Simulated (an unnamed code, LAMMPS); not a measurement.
# Li+ PF6- in diethyl carbonate and 1,3-dioxolane at 300 K (100 atoms) in motion, part 2 of 4

Wanted: a short trajectory of Li+ PF6- in diethyl carbonate and 1,3-dioxolane at 300 K (100 atoms) with its pair distributions.

unnamed code; Kohn-Sham DFT, PBE+D4, PAW (set soft_2), plane waves.

The cell: 21 C, 13 O, 42 H, 3 P, 18 F and 3 Li. The network of contacts between molecules at the start is that of the classical potential that made the cell. The density was typed from a rule of thumb and may lie off the real one at this temperature. The Brillouin zone is sampled at Γ only, in a cell whose shortest periodic width is 11 Å.

So far. Step 3 (Single point at the start): The r.m.s. force component of 0.90 eV/Å sets the starting point.

### 4. Dynamics at 300 K

A Langevin thermostat couples each atom to a heat bath, at the price of damped dynamics. The time step is 0.5 fs, short enough for the stretching of bonds to hydrogen.

The input, input.yaml:

```yaml
crystal:
  lattice:
    - [10.57902, 0.0, 0.0]
    - [0.0, 10.57902, 0.0]
    - [0.0, 0.0, 10.57902]
  atoms:
    [... the 100 atom lines of step 3 ...]
kpoints:
  mp_grid: { grid: [1, 1, 1] }
hamiltonian:
  xc: pbe
  dispersion: d4
scf:
  occupations: { method: gaussian, width: 0.025 }
output:
  forces: true
md:
  timestep: 0.5
  n_steps: 400
  ensemble: nvt_langevin
  temperature: 300
  initial_velocities: maxwell_boltzmann
  seed: 4052
```

Started as:

```
$ dft run input.yaml --threads 4 --pin off --max-ram 8192MiB --backend cpu --events-out ev --progress --plain --runs-dir out
```

Numbers of over 12 decimals in the logs are rounded to 6 here.

The log of the run:

```text
Warning: md: disabling space-group detection — thermal motion breaks the input geometry's symmetry, so no spatial operation reduces the k-mesh or symmetrises the density; time reversal is kept, so that k and −k are solved as one point where they differ and the mesh holds both, and exact exchange and, on two spinor components, a DFT+U term hold to it where the run has them: [...]
[...]
Crystal: 100 atoms, lattice volume = 1183.958 Å³
Basis set: ecut = 420 eV, 23031 PW (Γ), exchange–correlation on 144×144×144 points (8 copies of the dense FFT grid, shifted against one another)
Bands: 277, of which v1, the nominal top of the filled ones, is band 177 counted from 1 (176 counted from 0)
Symmetry: 1 space group operations
k-points: 1
[...]
SCF iter   1: F=—  HF=-30760.323660 eV  |F-HF|=—  |Δ(HF+E_count)|=         —  Δρ=5.25e-3  dr2=4.46e-1  ethr=1.77e-3  ⟨swp⟩=6.0  Hψ=1288  notcnv=0  defer=73
[...]
SCF iter  10: F=-30760.167944 eV  HF=-30760.167944 eV  |F-HF|=2.84e-8  |Δ(HF+E_count)|=   4.39e-8  Δρ=2.58e-6  dr2=7.10e-8  ethr=2.82e-11  ⟨swp⟩=4.0  Hψ=930  notcnv=0
SCF 1 converged in 10 iterations: F = -30760.167944 eV  dr2 = 7.10e-8
[...]
md step     0: t =     0.00 fs  T =   297.0 K  F+E_penalty+E_count = -30760.16794406 eV  E_kin = 3.839022 eV  (10 SCF iters)
[... from here on, the SCF cycles and remarks between the steps are left out ...]
md step     1: t =     0.50 fs  T =   293.7 K  F+E_penalty+E_count = -30760.10500940 eV  E_kin = 3.795824 eV  (8 SCF iters, 5 dispersion substeps)
md step     2: t =     1.00 fs  T =   292.8 K  F+E_penalty+E_count = -30760.10321699 eV  E_kin = 3.784708 eV  (8 SCF iters, 5 dispersion substeps)
md step     3: t =     1.50 fs  T =   291.9 K  F+E_penalty+E_count = -30760.16211294 eV  E_kin = 3.772967 eV  (8 SCF iters, 5 dispersion substeps)
md step     4: t =     2.00 fs  T =   301.0 K  F+E_penalty+E_count = -30760.25928428 eV  E_kin = 3.890574 eV  (8 SCF iters, 5 dispersion substeps)
md step     5: t =     2.50 fs  T =   303.3 K  F+E_penalty+E_count = -30760.34912004 eV  E_kin = 3.920499 eV  (5 SCF iters, 5 dispersion substeps)
md step     6: t =     3.00 fs  T =   307.8 K  F+E_penalty+E_count = -30760.39885127 eV  E_kin = 3.978870 eV  (5 SCF iters, 5 dispersion substeps)
md step     7: t =     3.50 fs  T =   302.1 K  F+E_penalty+E_count = -30760.40426419 eV  E_kin = 3.904304 eV  (5 SCF iters, 5 dispersion substeps)
md step     8: t =     4.00 fs  T =   293.0 K  F+E_penalty+E_count = -30760.37884931 eV  E_kin = 3.787137 eV  (5 SCF iters, 5 dispersion substeps)
md step     9: t =     4.50 fs  T =   293.3 K  F+E_penalty+E_count = -30760.33440584 eV  E_kin = 3.791384 eV  (5 SCF iters, 5 dispersion substeps)
md step    10: t =     5.00 fs  T =   289.6 K  F+E_penalty+E_count = -30760.29877275 eV  E_kin = 3.743300 eV  (8 SCF iters, 5 dispersion substeps)
md step    11: t =     5.50 fs  T =   288.2 K  F+E_penalty+E_count = -30760.30079297 eV  E_kin = 3.725798 eV  (5 SCF iters, 5 dispersion substeps)
md step    12: t =     6.00 fs  T =   294.5 K  F+E_penalty+E_count = -30760.34772851 eV  E_kin = 3.806085 eV  (5 SCF iters, 5 dispersion substeps)
md step    13: t =     6.50 fs  T =   303.0 K  F+E_penalty+E_count = -30760.43725729 eV  E_kin = 3.916936 eV  (5 SCF iters, 5 dispersion substeps)
md step    14: t =     7.00 fs  T =   307.6 K  F+E_penalty+E_count = -30760.54740636 eV  E_kin = 3.976154 eV  (5 SCF iters, 5 dispersion substeps)
md step    15: t =     7.50 fs  T =   318.4 K  F+E_penalty+E_count = -30760.66308851 eV  E_kin = 4.115533 eV  (5 SCF iters, 5 dispersion substeps)
md step    16: t =     8.00 fs  T =   334.4 K  F+E_penalty+E_count = -30760.77348623 eV  E_kin = 4.323048 eV  (5 SCF iters, 5 dispersion substeps)
md step    17: t =     8.50 fs  T =   342.0 K  F+E_penalty+E_count = -30760.87099080 eV  E_kin = 4.420055 eV  (5 SCF iters, 5 dispersion substeps)
md step    18: t =     9.00 fs  T =   350.2 K  F+E_penalty+E_count = -30760.95605047 eV  E_kin = 4.526905 eV  (5 SCF iters, 5 dispersion substeps)
md step    19: t =     9.50 fs  T =   356.8 K  F+E_penalty+E_count = -30761.02208071 eV  E_kin = 4.611654 eV  (5 SCF iters, 5 dispersion substeps)
md step    20: t =    10.00 fs  T =   354.4 K  F+E_penalty+E_count = -30761.06581730 eV  E_kin = 4.581397 eV  (8 SCF iters, 5 dispersion substeps)
md step    21: t =    10.50 fs  T =   361.4 K  F+E_penalty+E_count = -30761.08551865 eV  E_kin = 4.670887 eV  (5 SCF iters, 5 dispersion substeps)
md step    22: t =    11.00 fs  T =   362.1 K  F+E_penalty+E_count = -30761.06879703 eV  E_kin = 4.680071 eV  (5 SCF iters, 5 dispersion substeps)
md step    23: t =    11.50 fs  T =   352.3 K  F+E_penalty+E_count = -30761.02076326 eV  E_kin = 4.553874 eV  (5 SCF iters, 5 dispersion substeps)
md step    24: t =    12.00 fs  T =   348.5 K  F+E_penalty+E_count = -30760.96656634 eV  E_kin = 4.504569 eV  (5 SCF iters, 5 dispersion substeps)
[...]
md step   393: t =   196.50 fs  T =   340.9 K  F+E_penalty+E_count = -30760.81226389 eV  E_kin = 4.406023 eV  (5 SCF iters, 5 dispersion substeps)
md step   394: t =   197.00 fs  T =   331.4 K  F+E_penalty+E_count = -30760.80223548 eV  E_kin = 4.283657 eV  (5 SCF iters, 5 dispersion substeps)
md step   395: t =   197.50 fs  T =   336.4 K  F+E_penalty+E_count = -30760.81924925 eV  E_kin = 4.347693 eV  (5 SCF iters, 5 dispersion substeps)
md step   396: t =   198.00 fs  T =   337.7 K  F+E_penalty+E_count = -30760.87362220 eV  E_kin = 4.364803 eV  (5 SCF iters, 5 dispersion substeps)
md step   397: t =   198.50 fs  T =   341.3 K  F+E_penalty+E_count = -30760.95878369 eV  E_kin = 4.411479 eV  (5 SCF iters, 5 dispersion substeps)
md step   398: t =   199.00 fs  T =   348.6 K  F+E_penalty+E_count = -30761.06233986 eV  E_kin = 4.506252 eV  (5 SCF iters, 5 dispersion substeps)
md step   399: t =   199.50 fs  T =   355.3 K  F+E_penalty+E_count = -30761.16821274 eV  E_kin = 4.593060 eV  (5 SCF iters, 5 dispersion substeps)
md step   400: t =   200.00 fs  T =   360.3 K  F+E_penalty+E_count = -30761.25406031 eV  E_kin = 4.657027 eV  (8 SCF iters, 5 dispersion substeps)
SCF converged after 8 iterations
Free energy (F): -30761.254060 eV
[...]
Internal energy: -30761.254060 eV  (E = F + TS)
E sigma→0 (E₀):  -30761.254060 eV
Fermi energy:    1.362438 eV
[...]
--- Forces (eV/Å), atoms counted from 1 ---
  atom   1  C      1.25861991     2.03470302    -1.99151144
  atom   2  C      0.68670558     0.24192198     0.20729525
  atom   3  O     -0.69579991     0.16561832    -0.31523108
  atom   4  C      1.23294431    -1.55939959     0.09988052
  atom   5  O     -0.22292705     0.29401187     0.05930101
  atom   6  O      0.08239971     0.40066503    -0.16602934
  atom   7  C      0.01124147    -1.00139522    -0.21595061
  atom   8  C     -0.67203624    -1.79022312    -0.78822956
  atom   9  H      0.13629242     0.11772515     0.65056952
  atom  10  H      0.06898012    -0.66825680     0.01589345
  atom  11  H     -0.87136669    -0.14053299     0.23586627
  atom  12  H     -0.67057556     0.19631131     1.55804582
  atom  13  H     -0.40560866    -1.39479956    -0.28450486
  atom  14  H     -0.07695229     0.63235893    -0.72578490
[...]
atom  99  Li     0.13375902     0.07022906    -0.01449688
  atom 100  Li    -0.20877155    -0.06900892     0.52136063
  max |Σ_I F_I| component: 1.66e-4 eV/Å
--- MD trajectory: 400 steps, t = 0.0 → 200.0 fs ---
  final state: T = 360.3 K   F+E_penalty+E_count = -30761.25406031 eV   E_kin = 4.657027 eV
```

The job ended after 33 min (4 threads of Arm Neoverse V2, shared host; peak memory 1.4 GiB; 2.1 h of CPU time).

The program notes that the dispersion model switches parameters near this geometry and it switched symmetry off.

Rows from the run:

```
time (fs)  T (K)  potential (meV/atom)
      0.0    297                   0.0
     13.5    340                  -7.8
     26.5    322                  -6.9
     40.0    313                  -6.1
     53.5    305                  -6.5
     66.5    308                  -9.6
     80.0    324                 -11.2
     93.5    305                  -8.3
    106.5    300                  -7.6
    120.0    304                  -4.2
    133.5    337                  -8.6
    146.5    320                  -9.3
    160.0    311                  -5.2
    173.5    320                  -5.1
    186.5    334                  -4.7
    200.0    360                 -10.9
```

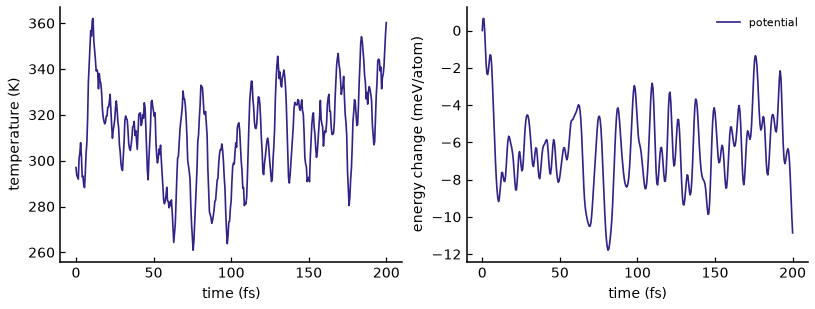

Temperature and energies against time.

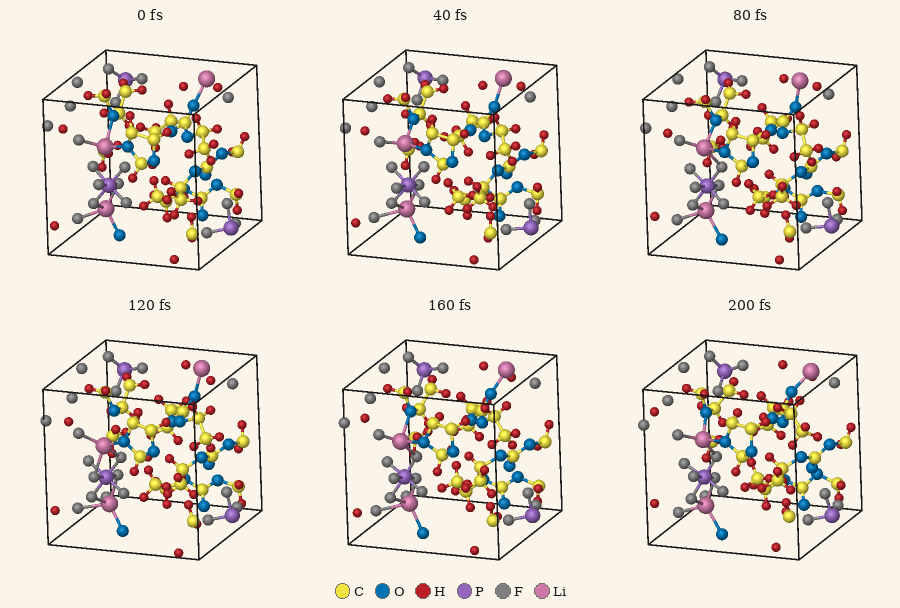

6 frames of the run. Bonds to atoms that aren't drawn are left out.

Mean square displacement from the first frame to the last: C 0.29 Å², O 0.18 Å², H 0.68 Å², P 0.064 Å², F 0.24 Å², Li 0.13 Å².

Table of mean square displacement by time lag:

```
time lag (fs)  C (Å²)  F (Å²)  H (Å²)  Li (Å²)  O (Å²)   P (Å²)
           20  0.0140  0.0138  0.0623   0.0387  0.0131  0.00640
           40  0.0351  0.0347   0.147    0.116  0.0340   0.0140
           60  0.0620  0.0533   0.241    0.185  0.0581   0.0251
           80  0.0888  0.0754   0.311    0.228  0.0784   0.0391
          100   0.119   0.101   0.373    0.248  0.0949   0.0545
```

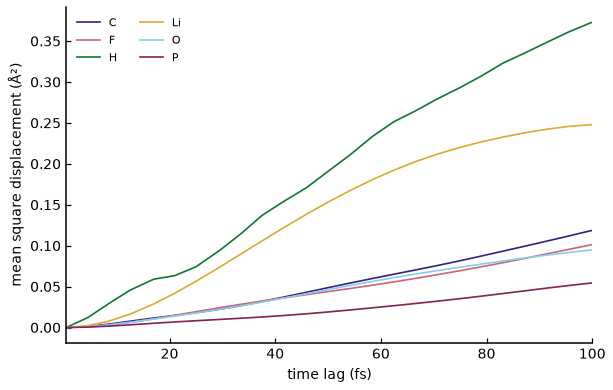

Mean square displacement, plotted against time lag.

The drift taken off is the plain mean over atoms, not the centre of mass, so with hydrogen in the cell the heavy atoms' values at short lags are too large.

Over the second half of 200 fs the temperature averages 318 K with swings of 17 K r.m.s. From first frame to last H has the largest mean square displacement, 0.68 Å² at the end; the farthest move is 1.85 Å. The run spans 0.20 ps, too short for its means to be equilibrium values.

### 5. Distances and neighbours late in the run

The g(r) is a mean over the second half.

Density 1.34 g/cm³, 11.84 Å³ an atom.

Mean of 14 frames. Pair distribution functions g(r), in bins of 0.2 Å:

```
r (Å)  total   H-H   H-C   H-F   H-O  H-Li   H-P
 1.00   1.73  0.00  9.80  0.00  0.00  0.00  0.00
 1.20   1.76  0.00  8.70  0.00  0.00  0.00  0.00
 1.40   0.92  0.00  0.00  0.00  0.00  0.00  0.00
 1.60   1.00  0.49  0.00  0.00  0.00  0.00  0.00
 1.80   0.89  4.41  0.00  0.00  0.00  0.00  0.00
 2.00   0.72  0.34  0.68  0.00  3.71  0.00  0.00
 2.20   1.51  0.45  3.54  0.18  2.25  0.00  0.00
 2.40   1.24  1.46  0.39  0.71  0.76  0.18  0.00
 2.60   0.67  1.65  0.47  0.50  1.31  0.27  0.00
 2.80   0.60  0.88  0.54  0.61  1.10  0.54  0.00
 3.00   0.77  1.08  1.00  0.67  0.93  1.39  0.00
 3.20   0.92  0.97  1.10  0.76  0.96  1.87  0.44
 3.40   0.87  0.77  0.82  0.97  1.31  1.58  0.42
 3.60   0.90  0.76  0.98  0.96  1.02  1.23  0.72
 3.80   0.90  0.85  0.99  0.96  0.98  0.85  1.50
 4.00   0.96  0.90  0.89  1.01  0.87  0.57  1.62
 4.20   1.04  0.89  0.82  1.05  1.25  0.88  1.44
 4.40   1.04  0.93  0.87  1.08  1.15  0.64  1.77
 4.60   0.98  0.87  0.93  1.25  1.12  0.91  1.34
 4.80   1.04  0.93  1.12  1.27  1.15  1.15  1.07
 5.00   1.06  0.89  0.91  1.33  1.00  1.67  1.54
 5.20   1.04  0.90  1.01  1.23  1.01  1.38  1.33
```

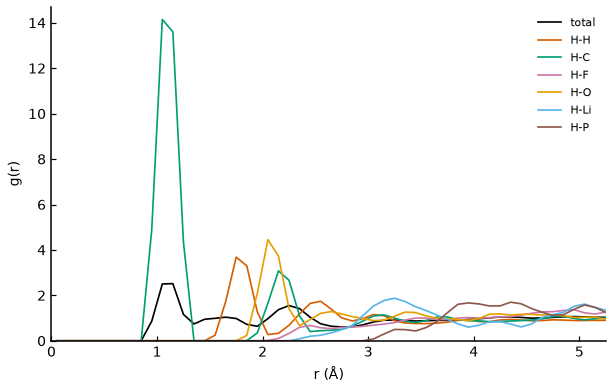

Pair distribution functions, lightly smoothed.

(Continued in part 3 of 4.)

[Logs are printed without paths, hosts, clocks, repeated set-up lines and the standing remarks that a program may print on its own settings, such as how far it seeks lower states.]

[Hosts, paths, dates, database ids (printed as entryN), source tags and the programs' standing remarks are cut or masked in the printed files.]
